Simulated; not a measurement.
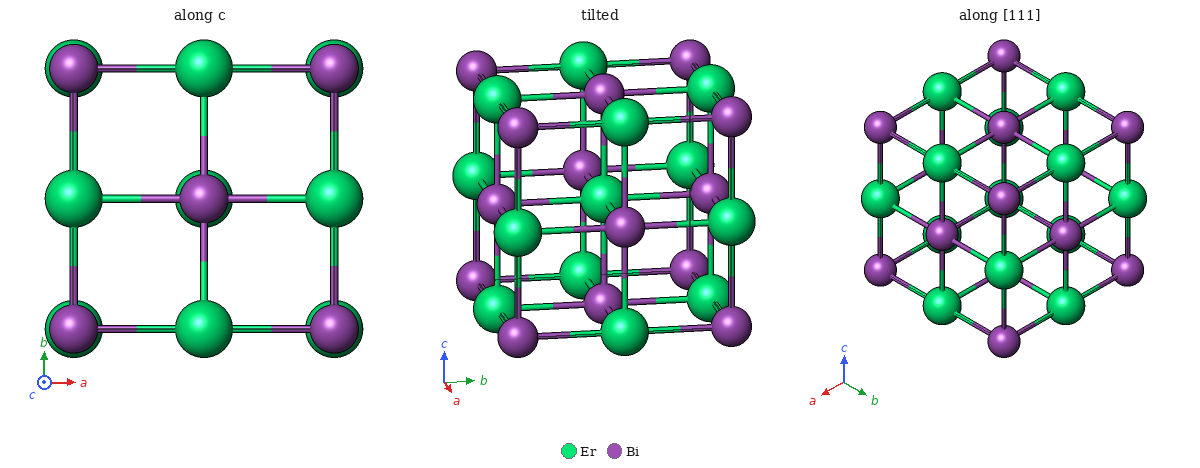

Shown here is a ball-and-stick view of the crystal, taken along the c axis, slightly off an axis and along [111]. The lines enclose the conventional unit cell; boundary atoms appear with their images.

The box has a = 6.38 Å, b = 6.38 Å, c = 6.38 Å, α = 90.00°, β = 90.00°, γ = 90.00°.

Bonding distances used: Bi–Er up to 4.02 Å (cut-off distances).

Find the formula by counting the atoms in the cell.

Answer. ErBi. The cell holds 4 Er, 4 Bi, counting shared atoms by their share.

Which textbook structure type do you recognise?

Answer. Rock salt (NaCl type).

Describe the environment of the Er atoms.

Answer. Six Bi in an octahedral arrangement at about 3.2 Å.

How do the bonded atoms link up through the crystal?

Answer. The bonds build a three-dimensional framework.

Its origin is a structure type known for this compound. The cell was then strained or its atoms displaced on purpose. The program was used for an electronic-structure calculation on it.

Timing: the PBE single point with spin-orbit coupling behind this (2 atoms in its input) needed 4.4 min on 4 threads of Arm Neoverse V1, with a peak memory of 1.3 GiB. The host was shared, and the program was a development build.
